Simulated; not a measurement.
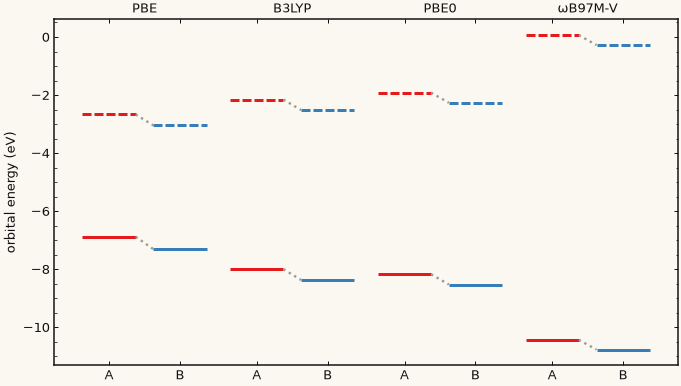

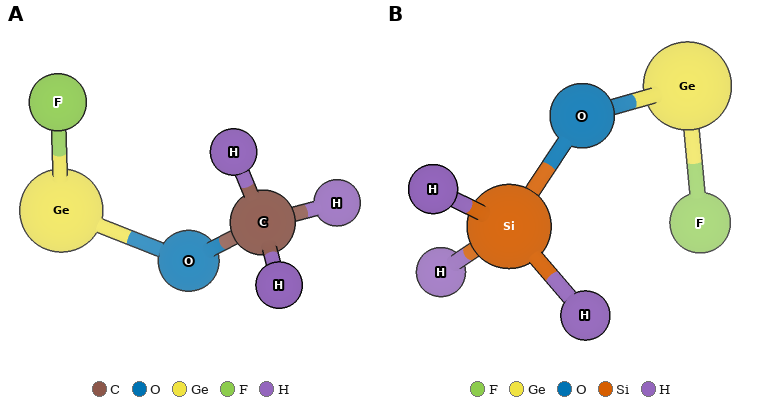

One change: A, CH₃FGeO (SMILES C[O][Ge][F]), becomes B, GeSiH₃OF (SMILES [F][Ge][O][SiH3]). CH₃ on O is replaced by SiH₃. HOMO (solid) and LUMO (dashed) computed in def2-TZVPP at PBE0-D4/def2-TZVP geometries, both minima by their frequencies, gas phase. Empty levels above zero depend strongly on the basis.

Q: What does the change do to HOMO and LUMO?

A: PBE: the HOMO falls by 0.43 eV, the LUMO falls by 0.38 eV, and the separation goes from 4.21 to 4.26 eV. B3LYP: the HOMO falls by 0.37 eV, the LUMO falls by 0.36 eV, and the separation goes from 5.84 to 5.86 eV. PBE0: the HOMO falls by 0.35 eV, the LUMO falls by 0.35 eV, and the separation goes from 6.26 to 6.26 eV. ωB97M-V: the HOMO falls by 0.34 eV, the LUMO falls by 0.35 eV, and the separation goes from 10.50 to 10.49 eV.

Q: Do the functionals agree on the effect?

A: They agree on the direction for both levels; the HOMO shift lies between −0.43 and −0.34 eV and the LUMO shift between −0.38 and −0.35 eV, while the separations themselves differ by up to 6.3 eV between functionals.

Caveats: one conformer of each flexible molecule.
